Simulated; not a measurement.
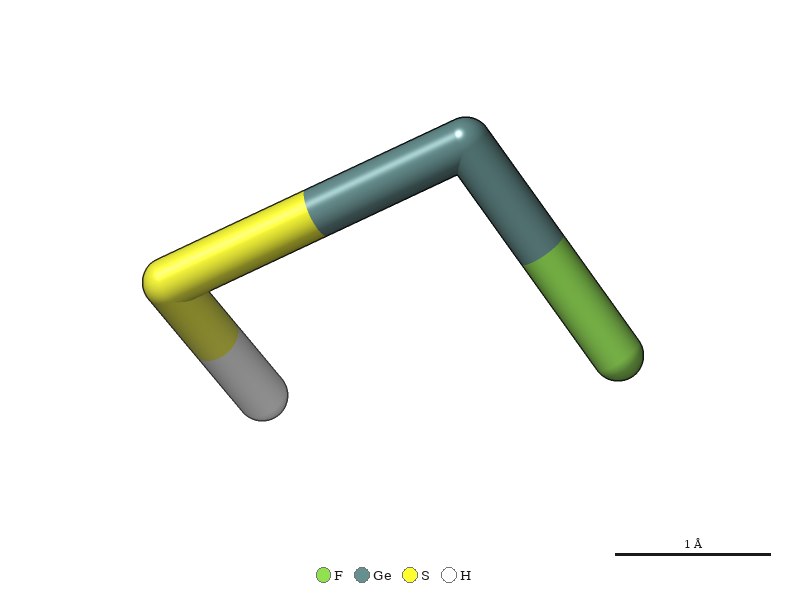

The picture shows the input geometry.

Input:

```yaml
crystal:
  periodic: [false, false, false]
  atoms:
    - {symbol: F, position_ang: [-1.910853, 0.471427, 0.574614]}
    - {symbol: Ge, position_ang: [-0.304096, -0.064244, 1.041916]}
    - {symbol: S, position_ang: [0.531545, -0.027429, -1.030755]}
    - {symbol: H, position_ang: [-0.670204, -0.289464, -1.574624]}
basis:
  gaussian: {orbitals: def2-TZVP}
hamiltonian: {xc: pbe0, dispersion: d4}
relax: {f_tol: 0.005, max_steps: 200, constraints: [{sites: [0, 1, 2, 3]}]}
```

Output:

```
Error: invalid value for `relax.constraints`: every degree of freedom is frozen — there is nothing to relax (a `cell:` block would make this a fixed-fractional-coordinate cell relaxation)
```

The input was rejected before any iteration.

Cost: the run behind this (4 atoms in its input) lasted 0.05 s of wall time on 2 threads (processor not recorded). The program was a development build.
